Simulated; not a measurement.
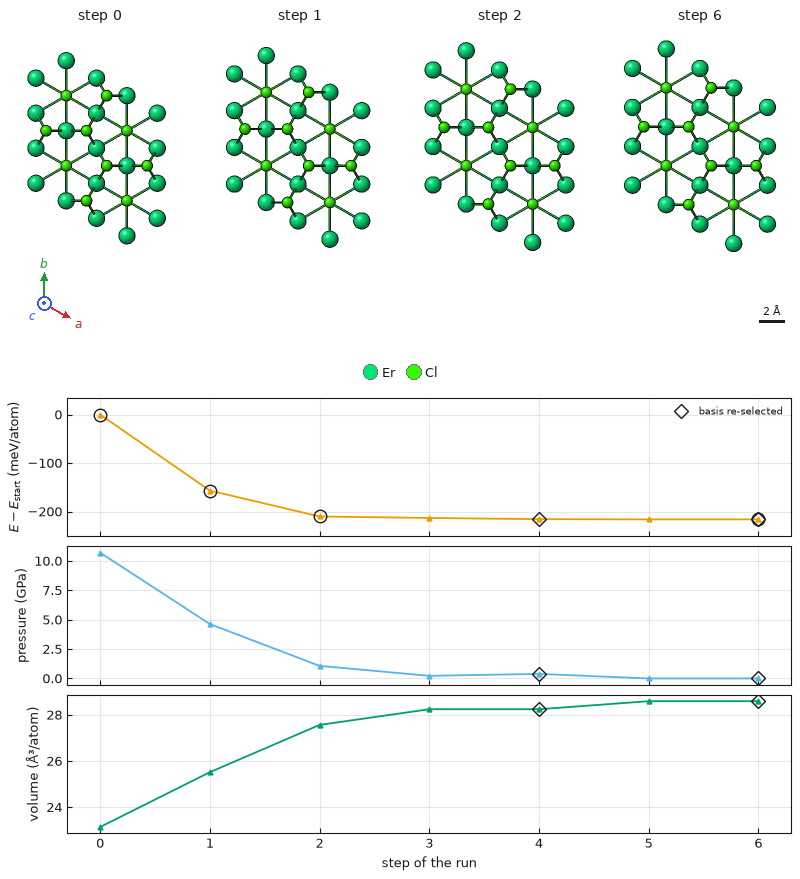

Frames of a relaxation of a crystal of ErCl (a generated structure, set up in P6/mmm) (coarse preliminary run), marked on the history of the run. A ball-and-stick model of the cell of the calculation, seen along the c axis.

All numbers below come from DFT PBE, scalar-relativistic, plane waves, PAW; 4f electrons in the core of a trivalent norm-conserving potential. (plane-wave cutoff 770 eV; k-point mesh 3 × 3 × 4; occupations gaussian; smearing width 0.1 eV; no spin polarisation; cell and atoms relaxed; force threshold 0.04 eV/Å; at most 70 steps)

Describe the path.

Answer. Over 4 accepted moves (6 points after the start) the energy falls by 216 meV per atom. All forces vanish by symmetry, so only the cell relaxes. The pressure goes from 10.71 to 0.00 GPa. At 2 points the geometry stayed and the basis and grid were re-selected for the new cell (energy shift of 2.4 meV per atom at most each time). No atom moves by more than 0.005 Å relative to the cell. The volume changes by +23.6 %, with a = b 5.786 → 6.431 Å (+11.1 %), c 4.789 → 4.790 Å (0.0 %). Some distances before and after: Cl–Er 2.893 → 3.215 Å, Er–Er 2.893 → 3.215 Å, Cl–Er 2.919 → 3.030 Å. Bond angles that change, for instance: Cl–Er–Cl 110.2° → 104.4°, Er–Cl–Er 110.2° → 104.4°, Cl–Er–Cl 69.8° → 75.6°. The space group stays P6/mmm (No. 191). From step 0 to 1: volume +10.3 %, energy −157 meV per atom. From step 1 to 2: volume +8.0 %, energy −53.4 meV per atom. From step 2 to 6: volume +3.7 %, energy −6.0 meV per atom.

| step | E − E(0), meV/atom | pressure, GPa | volume, Å³/atom | note |
| --- | --- | --- | --- | --- |
| 0 | 0.00 | 10.71 | 23.140 |  |
| 1 | -156.71 | 4.63 | 25.514 |  |
| 2 | -210.15 | 1.07 | 27.563 |  |
| 3 | -213.24 | 0.22 | 28.243 |  |
| 4 | -215.67 | 0.38 | 28.243 | same geometry, new basis |
| 5 | -216.16 | 0.00 | 28.591 |  |
| 6 | -216.17 | 0.00 | 28.591 | same geometry, new basis |

Time and hardware: the PBE cell relaxation behind this (6 atoms in its input) took 2.1 min of wall time on one thread of Intel Xeon at 2.5 GHz (Skylake/Cascade Lake), with a peak memory of 0.55 GiB. Command: `dft run input.yaml --threads 1 --pin off --max-ram 2560MiB --backend cpu --events-out ev --progress --plain --runs-dir out`. The host was shared, and the program was a development build.
